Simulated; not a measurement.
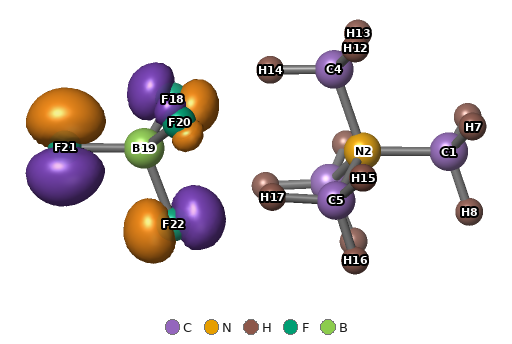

Figure. C$_{4}$H$_{12}$N···BF$_{4}$ (SMILES C[N+](C)(C)C.F[B-](F)(F)F). The HOMO at ±0.2 Å⁻³ᐟ² (orange and purple are the two phases), seen at a tilt.

Geometry: PBE-D4/def2-SVP; not at a stationary point (largest force 0.7 eV/Å).

The calculation used an electronic-structure code, RKS PBE0-D4/def2-TZVP.

```tsv
atom	x (Å)	y (Å)	z (Å)
C	-0.8221	-0.6109	-2.1125
N	-0.2944	-0.2217	-0.7687
C	1.1104	-0.7452	-0.6006
C	-1.1741	-0.8052	0.3096
C	-0.2807	1.2819	-0.6459
H	-0.8001	-1.7120	-2.2064
H	-1.8615	-0.2482	-2.2120
H	-0.1903	-0.1561	-2.8970
H	1.7241	-0.3614	-1.4358
H	1.5007	-0.3826	0.3701
H	1.0762	-1.8492	-0.6256
H	-2.1782	-0.3529	0.2210
H	-1.2302	-1.8980	0.1533
H	-0.7213	-0.5728	1.2928
H	-1.3080	1.6521	-0.8153
H	0.4048	1.6849	-1.4133
H	0.0673	1.5440	0.3717
F	0.9199	-0.6599	2.5010
B	1.0098	0.7624	2.6433
F	-0.2960	1.2931	2.3970
F	1.4843	1.1230	3.8827
F	1.8593	1.2348	1.5904
```

> Describe this orbital and give its energy.

It lies mainly on F21 (about 50 %), F22 (about 25 %) and F18 (about 15 %); largely a combination of lone pairs on F21, F22 and F18. It is one of a degenerate set, so its orientation is arbitrary. Its energy is −9.02 eV.

Time and hardware: the PBE0-D4/def2-TZVP single point behind this (22 atoms in its input) needed 19 s of wall time on 4 threads of Arm Neoverse V2. The command was `dft run in.yaml --threads 4 --pin off --events-out ev --progress --plain --max-ram 6963MiB`. The host was shared, so the time is rough. The program was a development build.
